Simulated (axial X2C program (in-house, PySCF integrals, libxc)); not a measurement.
**Diatomic calculation in the non-relativistic limit, with input and output: SgF⁺**

- system: SgF⁺, single determinant with M_S = 2 and |Λ| = 0.
- method: PBE0, spin-free X2C-1e, speed of light times 100, Sg dyall-v2z, F dyall-v2z (cores contracted) (axial X2C program (in-house, PySCF integrals, libxc))

Input:
```
{"zs": [106, 9], "q": 1, "bas": ["dyall-v2z", "dyall-v2z"], "levels": ["PBE0", "HF", "r2SCAN", "PBE50"], "cc": false, "r0": 2.07, "npts": 10, "nst": 2, "ntry": 6, "opt": {"cfac": 100}}
```

The line is the task of a batch: nuclear charges, charge, bases, the levels to run, a first guess of the distance and further settings. This report covers PBE0 without spin-orbit coupling. The log is that of the reference distance 1.968 Å, started from orbitals converged before.

Launched within a batch (the task file carries these settings):
```bash
python <driver script> task.json out
```

The program's output:
```
spin-free X2C-1e  PBE0
basis functions 150  fitting functions 1055  grid points 5077
iter        total energy     max residual
   1     -36027.955742943     1.27e-05
   2     -36027.955742943     1.68e-05
converged
one-electron -49943.57164362  Coulomb 14219.75653951  exact exchange -138.69859485  xc functional -421.96392366  nuclear repulsion 256.52187968
```

The points of the curve:

```csv
R (Å),E (hartree),"dipole (D; origin at the first atom, positive when the second is positive)",highest filled (eV),lowest empty (eV)
1.712,−36027.904811,−1.51,−12.14,−8.81
1.791,−36027.935028,−2.07,−12.52,−9.04
1.850,−36027.947728,−2.46,−12.78,−9.23
1.909,−36027.954127,−2.82,−13.01,−9.43
1.968,−36027.955743,−3.15,−13.22,−9.63
2.037,−36027.953189,−3.50,−13.44,−9.86
2.106,−36027.947251,−3.82,−13.63,−10.09
2.194,−36027.936431,−4.16,−13.83,−10.36
2.303,−36027.920670,−4.46,−13.99,−10.64
2.460,−36027.897528,−4.45,−14.11,−10.88
```

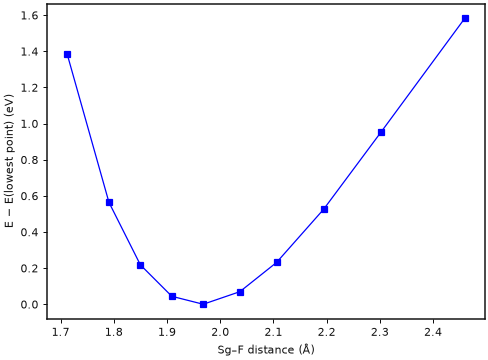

Figure 1. Energy at 10 bond lengths, for one set of occupations held fixed; the line joins the points. A polynomial of degree 6 through 9 points gives rₑ = 1.962 Å, ωₑ = 660.6 cm⁻¹, ωₑxₑ = 2.6 cm⁻¹ and Bₑ = 0.2467 cm⁻¹. The minimum lies 3.23 eV below Sg⁺ + F, each computed as one determinant at the same level.

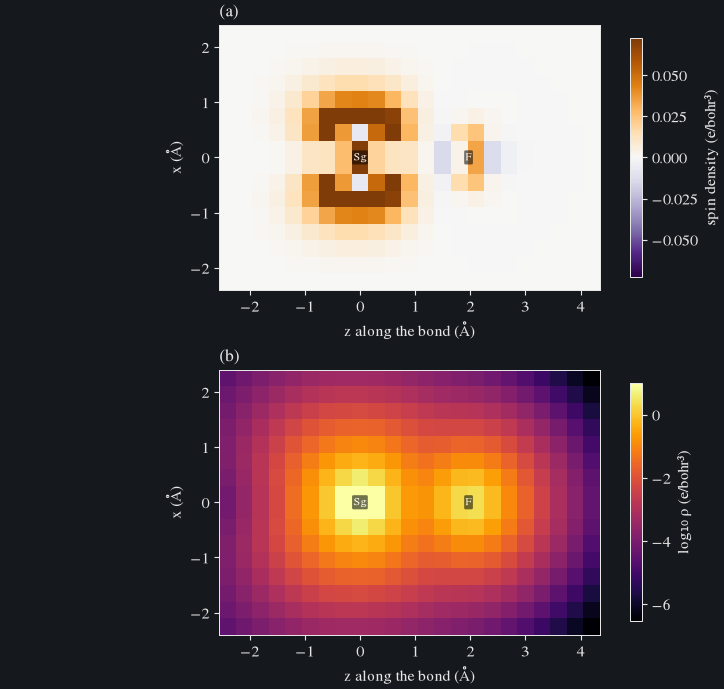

Figure 2. (a) spin density; (b) electron density on a logarithmic scale, in a plane that holds the axis, at 1.97 Å, on points 0.3 Å apart (one half computed, the other mirrored); the structure near the nuclei is finer than these points.

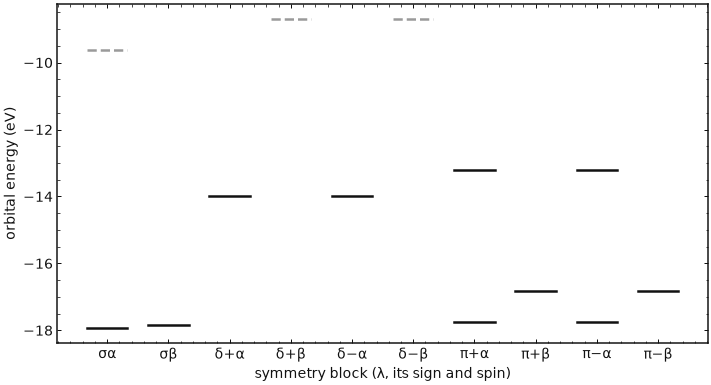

Figure 3. Orbital energies near the frontier at 1.97 Å, filled (solid) and empty (dashed); a label such as π−α means λ = −1 and α spin. The highest filled orbital (π+α; 80 % Sg d, 17 % F p) lies at −13.22 eV, the lowest empty one (σα; 51 % Sg d, 38 % Sg s) at −9.63 eV.

Key numbers:

| quantity | value |
| --- | --- |
| outcome | converged |
| bond length rₑ | 1.962 Å |
| ωₑ | 660.6 cm⁻¹ |
| energy at the minimum | −36027.95576 hartree |
| depth below the fragments | 3.23 eV |
| largest ⟨S²⟩ along the curve | 6.20 |
| hardware | 1 thread of Arm Neoverse N1, 98 GiB of memory available, shared host |
| wall time | 7.1 s |

Notes:

Caveats: the speed of light is raised 100-fold, which removes relativity, so these aren't the values of the real molecule.
